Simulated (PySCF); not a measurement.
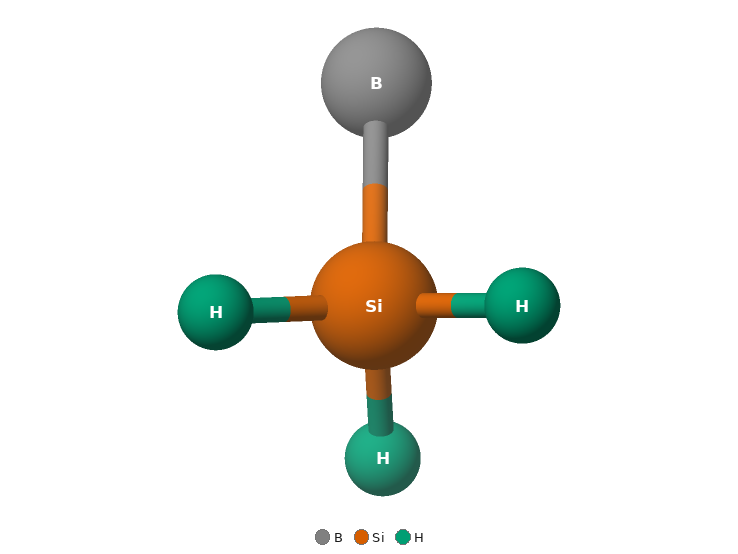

The computed structure is the end point of a PBE0-D4/def2-TZVP optimisation. No frequency run is at hand to confirm it as a minimum. Properties computed with RHF-CCSD(T), frozen core/def2-TZVPP, density fitting (PySCF 2.14.0).

What does the calculation give?

The species is BH₃Si.
- T1 diagnostic: 0.017

Run time: the CCSD(T)/def2-TZVPP run behind this (5 atoms in its input) took 18 s on 2 threads of Intel Xeon 6975P-C. The host was shared with other jobs.
